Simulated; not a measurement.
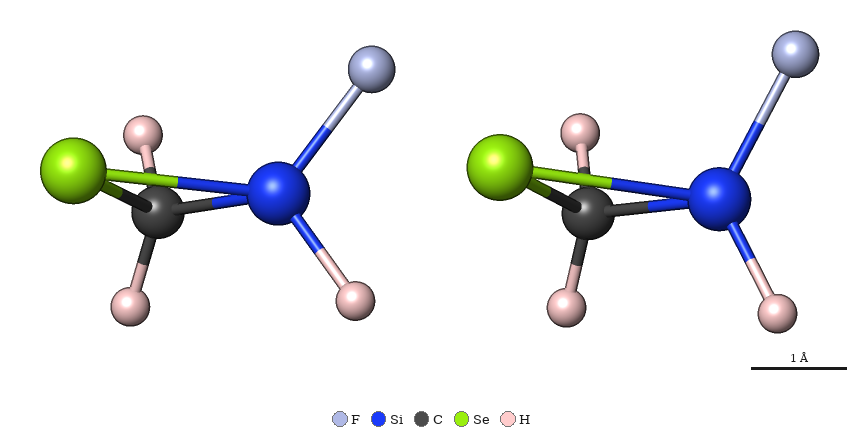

Two geometries of CH3FSeSi (coarse preliminary run), drawn at one scale. One is the start of a relaxation, the other its converged end. The picture is a ball-and-stick view, seen at a tilt.

Theory: RKS PBE-D4/def2-SVP. Settings: force threshold 0.03 eV/Å; at most 200 steps.

Q: Which of the two is the end point?

A: The left one is the relaxed one. The start comes from a force field. The largest move after the best rigid fit is that of the F atom, 0.18 Å. By element the largest moves are F 0.18 Å, H 0.18 Å, Si 0.15 Å, Se 0.08 Å, C 0.06 Å. Among the contacts that change: Se–Si 2.390 → 2.226 Å, F–Si 1.723 → 1.636 Å, C–Se 2.003 → 2.072 Å, C–H 1.071 → 1.104 Å. Bond angles that change, for instance: F–Si–H 122.4° → 107.0°, F–Si–Se 109.0° → 120.2°, Si–C–Se 77.1° → 69.0°. Over 6 geometry steps the energy falls by 51.6 kJ/mol. The largest force component goes from 3.2 to 0.01 eV/Å. Cost: 13 s on 2 threads of Arm Neoverse V1 (shared host).
